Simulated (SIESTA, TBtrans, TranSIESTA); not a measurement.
# Green-function transport: 2 layers of graphene between Ni(111) leads, 3.2 Å off each face, part 3 of 4

How much does the conductance of 2 layers of graphene between Ni(111) leads, 3.2 Å off each face change when one lead's moments are turned? The current runs along the third cell vector; the first and last atoms are layers of the leads.

SIESTA 5.4.2, TranSIESTA 5.4.2 and TBtrans 5.4.2; LDA, numerical atomic orbitals (SZP), PseudoDojo norm-conserving files converted to PSML; Green functions with half-infinite leads (the session's first sound run).

So far. Step 2 (One principal layer of the lead): SIESTA lists orbital radii in bohr. The longest on the lead's atoms, 6.13 bohr, is 3.24 Å, so two such orbitals overlap up to 6.49 Å; the nearest atoms of layers two apart are 14.30 Å apart. The projectors of the pseudopotentials let the Hamiltonian reach a little farther than the overlap. Step 3 (Self-consistent junction, 0 V, case parallel): The open region is not held to a fixed charge; it ends 4.0e-5 electron under neutrality, which is small.

### 4. Transmission at zero bias, case parallel

This step: LDA, numerical atomic orbitals (SZP), PseudoDojo norm-conserving files converted to PSML; open system by non-equilibrium Green functions (TBtrans 5.4.2).

T(E) comes from the Green function of the saved Hamiltonian with both leads attached, energy by energy.

Contents of TBT.fdf:

```
TS.Voltage 0 eV
%block TBT.k
  20 0 0 0.0
  0 20 0 0.0
  0 0 1 0.0
%endblock TBT.k
%block TBT.Contour.line
  from -1.02 eV to 1.02 eV
  delta 0.04 eV
  method mid-rule
%endblock TBT.Contour.line
TBT.T.Bulk true
TBT.DOS.Gf true
TBT.T.Eig 0
TBT.Elecs.Eta 0.0001 eV
%include DEV.fdf
```

The run is started by

```console
$ OMP_NUM_THREADS=1 mpirun -n 4 tbtrans TBT.fdf > parallel.tbt0.out
```

What it wrote:

```text
[set-up: chosen lines alone; mixer, timer, moment and ruler lines and repeats of a warning are left out throughout]
                           *  WELCOME TO TBtrans  *
reinit: Reading from file TBT.fdf
reinit: System Label: DEV
tbt: Number of transport k-points = 202
tbt: Electronic temperature (reference)             =  300.0000 K
tbt: No applied bias
tbt:           >> Electrodes <<
tbt: >> Left
tbt:   Chemical shift                               =    0.000000 eV
tbt:   Electronic temperature                       =  300.000000 K
tbt:   Electrode self-energy imaginary Eta          =  0.1000E-03 eV
tbt: >> Right
tbt:   Chemical shift                               =    0.000000 eV
tbt:   Electronic temperature                       =  300.000000 K
tbt:   Electrode self-energy imaginary Eta          =  0.1000E-03 eV
ts:              >> TBtrans contour <<
 Left principal cell is perfect!
 Right principal cell is perfect!
Region (12): [A]-device
  [ 7 -- 18 ]
  [ 1 -- 6 ]
  [ 7 -- 9 ]
  [ 19 -- 24 ]
  [ 16 -- 18 ]
Region (6): [TRI] device region
tbt: [memory] sum of electrode and sparse: 5.461 MB
tbt: Estimated file size of DEV.TBT_UP.nc: 11.762 MB
[...]
Currents (ensure entire Fermi function window):
Left -> Right, V [V] / I [A]:  0.00000     V /  0.00000     A
Left -> Right, V [V] / P [W]:  0.00000     V /  0.00000     W
[...]
tbt: Estimated file size of DEV.TBT_DN.nc: 11.762 MB
[...]
Currents (ensure entire Fermi function window):
Left -> Right, V [V] / I [A]:  0.00000     V /  0.00000     A
Left -> Right, V [V] / P [W]:  0.00000     V /  0.00000     W
```

Wall time 4.1 min (4 MPI ranks of Arm Neoverse V1, shared host); peak memory 0.27 GiB.

This step gave:

| Property | Result |
| --- | --- |
| transmission of spin up | 8.74e-4 |
| transmission of spin down | 0.02207 |
| open channels, spin up | 0.6370 |
| open channels, spin down | 1.889 |
| conductance | 0.01075 G₀ |
| conductance per area | 1.55e13 S/m² |

Each spin. Table of transmission by energy, zero at the Fermi level:

| energy (eV) | up | down |
| --- | --- | --- |
| -1.000 | 0.00678 | 0.0122 |
| -0.920 | 0.0194 | 0.00892 |
| -0.840 | 0.0219 | 0.0296 |
| -0.800 | 0.0137 | 0.0217 |
| -0.720 | 0.00443 | 0.0121 |
| -0.600 | 0.00178 | 0.0225 |
| -0.520 | 8.9e-4 | 0.00713 |
| -0.400 | 8.0e-4 | 0.0596 |
| -0.320 | 8.1e-4 | 0.0179 |
| -0.200 | 8.5e-4 | 0.00447 |
| -0.120 | 8.5e-4 | 0.0180 |
| 0.000 | 8.7e-4 | 0.0221 |
| 0.120 | 9.9e-4 | 0.0139 |
| 0.200 | 0.00110 | 0.0117 |
| 0.320 | 0.00140 | 0.00141 |
| 0.400 | 0.00177 | 0.00112 |
| 0.480 | 0.00243 | 0.00125 |
| 0.600 | 0.0156 | 0.00267 |
| 0.720 | 0.0326 | 0.0144 |
| 0.800 | 0.0464 | 0.0307 |
| 0.880 | 0.0422 | 0.0263 |
| 1.000 | 0.0564 | 0.0421 |

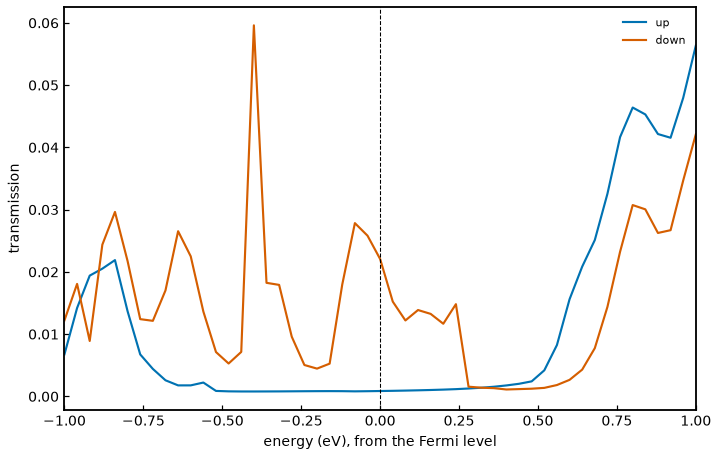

Transmission, plotted against energy.

At the mean Fermi level; k in fractions of b1, b2. Transmission by k, spin up, the first 40 of 202 rows:

```
   k1         k2  weight         t
-0.45   3.25e-17   0.005   6.58e-4
 -0.4   9.44e-18   0.005   1.85e-4
-0.35   2.17e-17   0.005   5.24e-4
 -0.3  -1.76e-18   0.005   8.64e-4
-0.25   1.02e-17   0.005  0.001261
 -0.2   4.72e-18   0.005  0.001847
-0.15  -8.79e-19   0.005  0.002911
 -0.1   2.36e-18   0.005  0.005704
-0.05   1.18e-18   0.005   3.03e-9
    0          0  0.0025  4.66e-11
  0.5  -2.03e-17  0.0025  0.003385
-0.45       0.05   0.005  0.001631
 -0.4       0.05   0.005   8.45e-5
-0.35       0.05   0.005   3.12e-4
 -0.3       0.05   0.005   6.70e-4
-0.25       0.05   0.005  0.001002
 -0.2       0.05   0.005  0.001439
-0.15       0.05   0.005  0.002129
 -0.1       0.05   0.005  0.003495
-0.05       0.05   0.005  0.006967
    0       0.05   0.005   3.03e-9
 0.05       0.05   0.005   3.03e-9
  0.1       0.05   0.005  0.006967
 0.15       0.05   0.005  0.003495
  0.2       0.05   0.005  0.002129
 0.25       0.05   0.005  0.001439
  0.3       0.05   0.005  0.001002
 0.35       0.05   0.005   6.70e-4
  0.4       0.05   0.005   3.12e-4
 0.45       0.05   0.005   8.45e-5
  0.5       0.05   0.005  0.001631
-0.45        0.1   0.005  5.67e-14
 -0.4        0.1   0.005  5.25e-14
-0.35        0.1   0.005   1.60e-6
 -0.3        0.1   0.005   4.45e-4
-0.25        0.1   0.005   7.59e-4
 -0.2        0.1   0.005  0.001068
-0.15        0.1   0.005  0.001509
 -0.1        0.1   0.005  0.002208
-0.05        0.1   0.005  0.003495
```

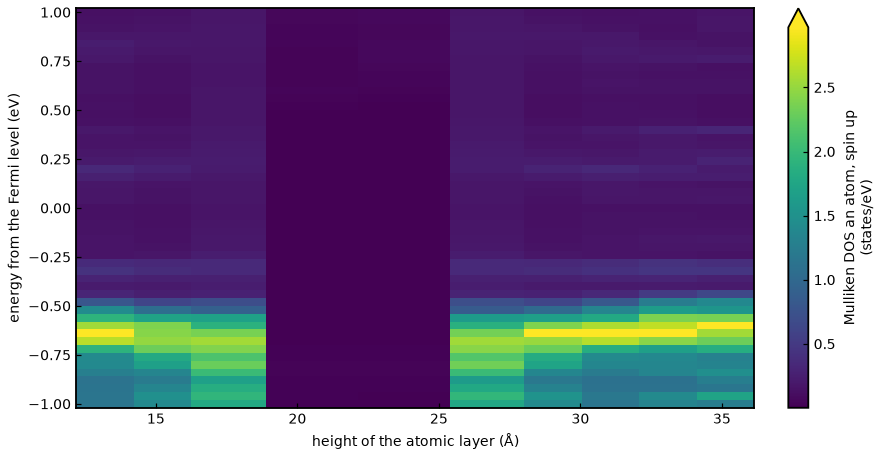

Mulliken DOS an atom, spin up over height of the atomic layer and energy from the Fermi level.

At the mean Fermi level; k in fractions of b1, b2. Transmission by k, spin down, the first 40 of 202 rows:

```csv
k1,k2,weight,t
-0.45,3.25e-17,0.005,1.54e-4
-0.4,9.44e-18,0.005,2.12e-4
-0.35,2.17e-17,0.005,0.001144
-0.3,-1.76e-18,0.005,0.00163
-0.25,1.02e-17,0.005,0.002171
-0.2,4.72e-18,0.005,0.002898
-0.15,-8.79e-19,0.005,0.003914
-0.1,2.36e-18,0.005,0.005393
-0.05,1.18e-18,0.005,0.01074
0,0,0.0025,8.04e-10
0.5,-2.03e-17,0.0025,0.0081
-0.45,0.05,0.005,2.20e-5
-0.4,0.05,0.005,1.86e-4
-0.35,0.05,0.005,8.84e-4
-0.3,0.05,0.005,0.001903
-0.25,0.05,0.005,0.002002
-0.2,0.05,0.005,0.002664
-0.15,0.05,0.005,0.003616
-0.1,0.05,0.005,0.004876
-0.05,0.05,0.005,0.006536
0,0.05,0.005,0.01074
0.05,0.05,0.005,0.01074
0.1,0.05,0.005,0.006536
0.15,0.05,0.005,0.004876
0.2,0.05,0.005,0.003616
0.25,0.05,0.005,0.002664
0.3,0.05,0.005,0.002002
0.35,0.05,0.005,0.001903
0.4,0.05,0.005,8.84e-4
0.45,0.05,0.005,1.86e-4
0.5,0.05,0.005,2.19e-5
-0.45,0.1,0.005,1.51e-4
-0.4,0.1,0.005,0.004702
-0.35,0.1,0.005,0.001212
-0.3,0.1,0.005,0.001751
-0.25,0.1,0.005,0.00342
-0.2,0.1,0.005,0.002611
-0.15,0.1,0.005,0.003603
-0.1,0.1,0.005,0.004501
-0.05,0.1,0.005,0.004876
```

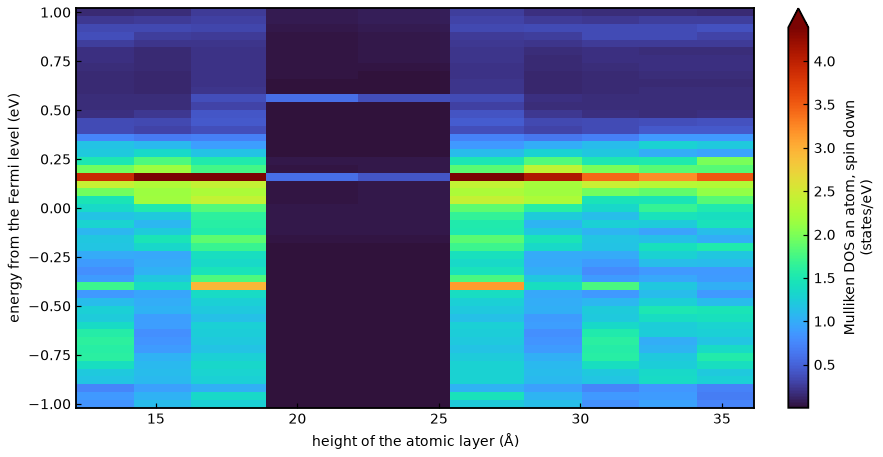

Mulliken DOS an atom, spin down over height of the atomic layer and energy from the Fermi level.

Each spin. Open channels of the lead against energy, zero at the Fermi level:

```csv
energy (eV),up,down
-1.000,1.71,1.12
-0.920,1.68,1.30
-0.800,1.80,1.53
-0.720,1.95,1.57
-0.600,1.99,1.44
-0.520,1.13,1.61
-0.400,0.577,1.46
-0.320,0.666,1.43
-0.200,0.637,1.68
-0.120,0.652,1.59
0.000,0.637,1.89
0.120,0.667,1.96
0.200,0.697,1.44
0.320,0.727,1.01
0.400,0.756,0.681
0.480,0.742,0.637
0.600,0.757,0.637
0.720,0.742,0.667
0.800,0.772,0.667
0.880,0.787,0.726
1.000,0.787,0.727
```

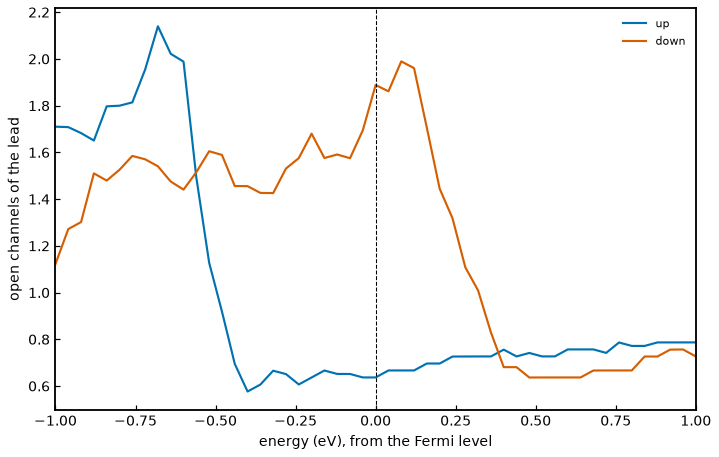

Open channels of the lead, plotted against energy.

Each spin; device region. The density of states by energy, zero at the Fermi level; read off at these points; values in states/eV:

| energy (eV) | up | down |
| --- | --- | --- |
| -1.000 | 11.3 | 8.07 |
| -0.960 | 12.4 | 8.20 |
| -0.880 | 10.4 | 9.73 |
| -0.760 | 13.5 | 10.6 |
| -0.640 | 22.2 | 9.72 |
| -0.520 | 9.78 | 9.95 |
| -0.400 | 1.73 | 14.6 |
| -0.280 | 2.89 | 8.69 |
| -0.160 | 1.34 | 11.2 |
| -0.040 | 1.14 | 11.0 |
| 0.000 | 1.10 | 12.8 |
| 0.040 | 1.30 | 15.6 |
| 0.160 | 1.82 | 37.7 |
| 0.280 | 1.63 | 9.28 |
| 0.400 | 1.69 | 2.95 |
| 0.520 | 1.11 | 1.58 |
| 0.640 | 1.32 | 1.32 |
| 0.760 | 1.66 | 1.55 |
| 0.880 | 1.60 | 2.55 |
| 1.000 | 1.41 | 1.77 |

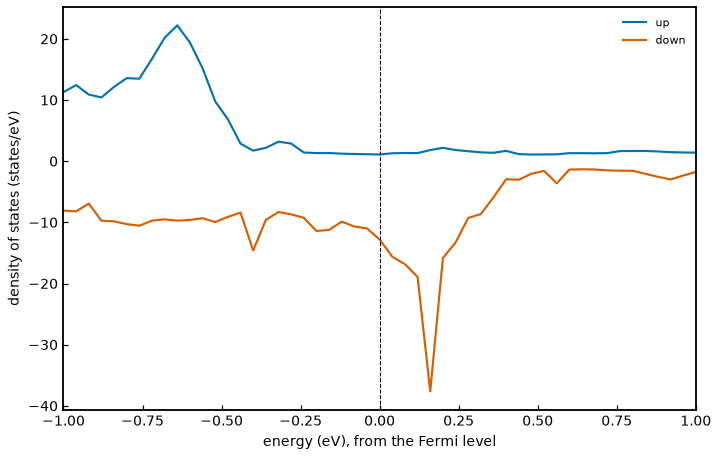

Density of states, plotted against energy. Down spins are drawn negative.

The conductance is 0.0107 G0. By hand: With G0 = 2e²/h = 77.48 µS, G = 0.0107 × 77.48 µS = 0.833 µS, a resistance of 1.20 MΩ a cell. Per area that is a resistance of 0.0644 Ω µm². The largest transmission for spin up lies at k = (-0.05, 0.05), 0.0070. The largest transmission for spin down lies at k = (-0.30, 0.30), 0.76.

### 5. The second electrode, moments turned, case antiparallel

This step: LDA, numerical atomic orbitals (SZP), PseudoDojo norm-conserving files converted to PSML; periodic bulk run (SIESTA 5.4.2).

System of this step: principal layer of the right lead, moments turned. The cell holds 6 atoms: 6 Ni. Its edges and angles: a = 2.489 Å, b = 2.489 Å, c = 12.194 Å, α = 90.0°, β = 90.0°, γ = 60.0°. The structure's axis is c.

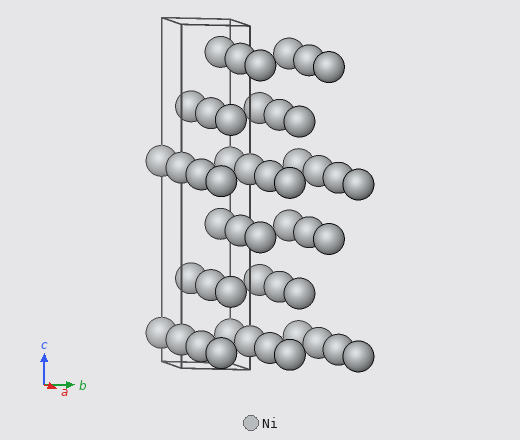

The cell of this step (nickel light grey). 3×2×1 cells are drawn. Some periodic images of atoms are drawn too.

With opposed moments the two leads differ, so the upper one needs an electrode run of its own, started with the moments turned.

Contents of ELECR.fdf:

```
SystemLabel ELECR
NumberOfAtoms 6
NumberOfSpecies 2
%block ChemicalSpeciesLabel
  1 28 Ni
  2 6 C
%endblock ChemicalSpeciesLabel
LatticeConstant 1.0 Ang
%block LatticeVectors
  2.489016 0.000000 0.000000
  1.244508 2.155551 0.000000
  0.000000 0.000000 12.193638
%endblock LatticeVectors
AtomicCoordinatesFormat Ang
%block AtomicCoordinatesAndAtomicSpecies
  0.000000 0.000000 1.016136 1
  1.244508 0.718517 3.048409 1
  2.489016 1.437034 5.080682 1
  0.000000 0.000000 7.112955 1
  1.244508 0.718517 9.145228 1
  2.489016 1.437034 11.177501 1
%endblock AtomicCoordinatesAndAtomicSpecies
%block DM.InitSpin
  1 -0.70
  2 -0.70
  3 -0.70
  4 -0.70
  5 -0.70
  6 -0.70
%endblock DM.InitSpin
XC.Functional LDA
XC.Authors PW92
PAO.BasisSize SZP
PAO.EnergyShift 0.01 Ry
PAO.SplitNorm 0.15
Mesh.Cutoff 300 Ry
ElectronicTemperature 300 K
Spin polarized
MaxSCFIterations 200
SCF.MustConverge true
SCF.DM.Tolerance 0.0001
SCF.H.Tolerance 0.001 eV
SCF.Mixer.Method Pulay
SCF.Mixer.Weight 0.05
SCF.Mixer.History 10
WriteMullikenPop 1
%block kgrid.MonkhorstPack
  10 0 0 0.0
  0 10 0 0.0
  0 0 8 0.0
%endblock kgrid.MonkhorstPack
Diag.ParallelOverK true
TS.HS.Save true
TS.DE.Save true
```

The run is started by

```console
$ OMP_NUM_THREADS=1 mpirun -n 4 siesta ELECR.fdf > antiparallel.lead2.out
```

What it wrote:

```text
[set-up: chosen lines alone; mixer, timer, moment and ruler lines and repeats of a warning are left out throughout]
                           *  WELCOME TO SIESTA  *
reinit: Reading from file ELECR.fdf
reinit: System Label: ELECR
Semicore shell(s) with  8 electrons included in the valence for Ni
# WARNING: This information might be incomplete!
siesta: System type = bulk
initatomlists: Number of atoms, orbitals, and projectors:      6    78   108
redata: Spin configuration                          = collinear
redata: Mesh Cutoff                                 =   300.0000 Ry
redata: Max. number of SCF Iter                     =      200
Total number of electrons:   108.000000
siesta: k-grid: Number of k-points = 449
Attempting to read DM from file... Failed...
InitMesh: MESH = 24 x 24 x 128 = 73728
InitMesh: Mesh cutoff (required, used) =   300.000   304.548 Ry
[...]
iscf     Eharris(eV)        E_KS(eV)     FreeEng(eV)     dDmax    Ef(eV) dHmax(eV)
   scf:    1   -27351.744166   -27356.873196   -27356.895030  0.903784 -1.286167  7.878984
   scf:    2   -27359.665105   -27358.296647   -27358.318688  0.014843 -1.543023  6.949641
   scf:    3   -27364.722999   -27363.119528   -27363.143847  0.095621 -3.420211  0.231491
   scf:    4   -27363.136224   -27363.132577   -27363.156661  0.004498 -3.322605  0.302427
   scf:    5   -27363.133767   -27363.134409   -27363.158423  0.003817 -3.276093  0.290363
   scf:    6   -27363.143190   -27363.139594   -27363.163704  0.002124 -3.315966  0.076497
   scf:    7   -27363.140541   -27363.140140   -27363.164245  0.000592 -3.327884  0.034991
   scf:    8   -27363.140352   -27363.140266   -27363.164346  0.000418 -3.333409  0.023795
   scf:    9   -27363.140284   -27363.140289   -27363.164344  0.000375 -3.338023  0.015070
   scf:   10   -27363.140446   -27363.140368   -27363.164378  0.000394 -3.335484  0.006535
mix: Pulay -- inversion failed, > SVD [rank/size] 7 / 9
   scf:   11   -27363.140385   -27363.140377   -27363.164381  0.000059 -3.334778  0.003988
   scf:   12   -27363.140380   -27363.140379   -27363.164382  0.000026 -3.334206  0.001972
   scf:   13   -27363.140385   -27363.140382   -27363.164382  0.000024 -3.333807  0.002003
   scf:   14   -27363.140392   -27363.140387   -27363.164382  0.000033 -3.333299  0.000042
SCF Convergence by DM+H criterion
max |DM_out - DM_in|         :     0.0000332188
max |H_out - H_in|      (eV) :     0.0000417197
SCF cycle converged after 14 iterations
[...]
siesta: E_KS(eV) =           -27363.1404
[...]
Max    0.005872    constrained
[...]
siesta: Final energy (eV):
siesta:  Band Struct. =   -3995.305072
siesta:       Kinetic =   13001.910764
siesta:       Hartree =    7691.849340
siesta:         Edftu =       0.000000
siesta:       Eso     =       0.000000
siesta:    Ext. field =       0.000000
siesta:         Exch. =   -3212.631419
siesta:         Corr. =    -254.158078
siesta:     Bulk bias =       0.000000
siesta:   Exch.-corr. =   -3466.789497
siesta:  Ion-electron =  -28766.765674
siesta:       Ion-ion =  -15823.345320
siesta:       Ekinion =       0.000000
siesta: D3 dispersion =       0.000000
siesta:         Total =  -27363.140387
siesta:         Fermi =      -3.333299
[...]
WARNING: BASIS_ENTHALPY and BASIS_HARRIS_ENTHALPY files are deprecated. They will be removed in future releases.
[...]
Mulliken Atomic Populations:
Atom #   charge [q] valence [e]      Sz [e]  Species
     1     0.000007   17.999993   -0.706364  Ni
     2    -0.000014   18.000014   -0.706360  Ni
     3     0.000007   17.999993   -0.706364  Ni
     4     0.000007   17.999993   -0.706364  Ni
     5    -0.000014   18.000014   -0.706360  Ni
     6     0.000007   17.999993   -0.706364  Ni
-------------------------------------------
 Total     0.000000               -4.238174
[...]
Job completed
Job completed
```

Elapsed: 22 s, on 4 MPI ranks; peak memory 0.69 GiB.

Numbers from this step:

```
orbitals : 78
```

[end of part 3 of 4]

[Logs are printed without paths, hosts, clocks, repeated set-up lines and the standing remarks that a program may print on its own settings, such as how far it seeks lower states.]

[Hosts, paths, dates, database ids (printed as entryN), source tags and the programs' standing remarks are cut or masked in the printed files.]

[The hand estimate by Mott's formula is printed only where it lies within 25 % of the full integral.]
